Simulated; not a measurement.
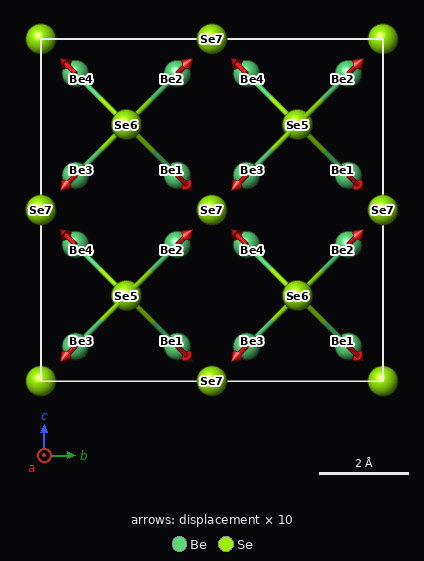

A relaxation of a crystal of Be₄Se₃ (a generated structure, set up in F-43m) (coarse preliminary run). The starting structure is drawn; red arrows show the displacements, 10 times their true length.

A ball-and-stick model of the conventional cell (4 times the calculation's cell), seen along the a axis. Lengths and directions refer to the drawn axes.

Theory: DFT PBE, scalar-relativistic, plane waves, PAW.

The input:
```yaml
crystal:
  lattice:
    - [0.0, 3.87674715, 3.87674715]
    - [3.87674715, 0.0, 3.87674715]
    - [3.87674715, 3.87674715, 0.0]
  atoms:
    - { symbol: Be, position: [0.10105708, 0.10105708, 0.10105708] }
    - { symbol: Be, position: [0.10105708, 0.10105708, 0.69682877] }
    - { symbol: Be, position: [0.10105708, 0.69682877, 0.10105708] }
    - { symbol: Be, position: [0.69682877, 0.10105708, 0.10105708] }
    - { symbol: Se, position: [0.25, 0.25, 0.25] }
    - { symbol: Se, position: [0.75, 0.75, 0.75] }
    - { symbol: Se, position: [0.5, 0.5, 0.5] }
basis:
  ecutwfc: 420
kpoints:
  mp_grid: { grid: [4, 4, 4] }
hamiltonian:
  xc: pbe
scf:
  occupations: { method: gaussian, width: 0.1 }
  lower_state_search: "off"
output:
  forces: true
  stress: true
  eigenvalues: true
relax:
  adjacent_minimum: "off"
  f_tol: 0.04
  max_steps: 70
  cell: { stress_tol: 0.4 }
```

Run as
```bash
dft run input.yaml --threads 1 --pin off --max-ram 2560MiB --backend cpu --events-out ev --progress --plain --runs-dir out
```

Atoms of which element are displaced furthest, and by how much?

Answer. Beryllium: up to 0.061 Å, against 0.000 Å for selenium.

Describe the change and its energy.

Answer. The energy falls by 29.9 meV per atom in 2 accepted moves (3 points after the start). The largest force component goes from 0.98 to 0.0094 eV/Å. Pressure: 1.63 GPa at the start and 0.13 GPa at the end. At 1 point the geometry stayed and the basis and grid were re-selected for the new cell (energy shift of less than 0.05 meV per atom at most each time). The largest moves relative to the cell, 0.061 Å, are those of Be1, Be2, Be3 and Be4. Be3 goes along [1 −1 −1]. Se stays in place. Cell: a = b = c 7.753 → 7.764 Å (+0.1 %). Volume +0.4 %. Some distances before and after: Be1–Se5 2.000 → 2.064 Å. The space group stays F-43m (No. 216). Cost: 6.6 s on 1 thread of INTEL(R) XEON(R) PLATINUM 8581C CPU @ 2.30GHz (Emerald Rapids), with other jobs on the host, peak memory 0.39 GiB.

Limits of the set-up: without a dispersion correction the spacing of layers or molecules that only dispersion holds together is unreliable.
